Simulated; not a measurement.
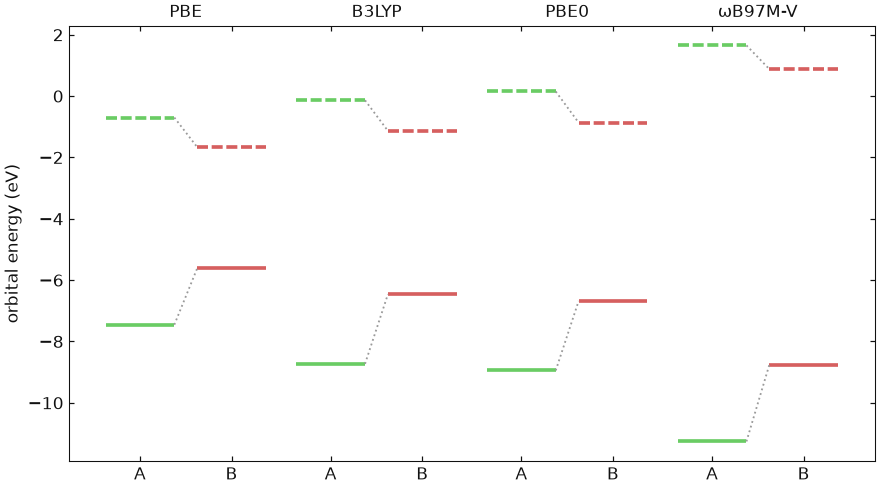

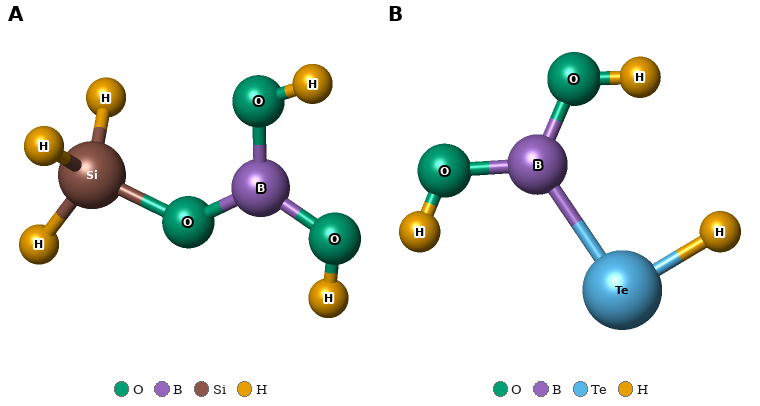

One change: A, BSiH₅O₃ (SMILES OB(O)O[SiH3]), becomes B, BH₃TeO₂ (SMILES OB(O)[TeH]). SiH₃O (bound through O) on B is replaced by TeH. HOMO (solid) and LUMO (dashed) computed in def2-TZVPP at PBE0-D4/def2-TZVP geometries, both minima by their frequencies, gas phase. Empty levels above zero depend strongly on the basis.

> What does the change do to HOMO and LUMO?

PBE: the HOMO rises by 1.84 eV, the LUMO falls by 0.97 eV, and the separation goes from 6.75 to 3.95 eV. B3LYP: the HOMO rises by 2.27 eV, the LUMO falls by 1.00 eV, and the separation goes from 8.59 to 5.32 eV. PBE0: the HOMO rises by 2.26 eV, the LUMO falls by 1.02 eV, and the separation goes from 9.09 to 5.82 eV. ωB97M-V: the HOMO rises by 2.50 eV, the LUMO falls by 0.77 eV, and the separation goes from 12.91 to 9.64 eV.

> Do the functionals agree on the effect?

They agree on the direction for both levels; the HOMO shift lies between 1.84 and 2.50 eV and the LUMO shift between −1.02 and −0.77 eV, while the separations themselves differ by up to 6.2 eV between functionals.

Known limits of this run: core potentials past krypton; spin-orbit coupling is left out, and with Te it can shift these values; one conformer of each flexible molecule.
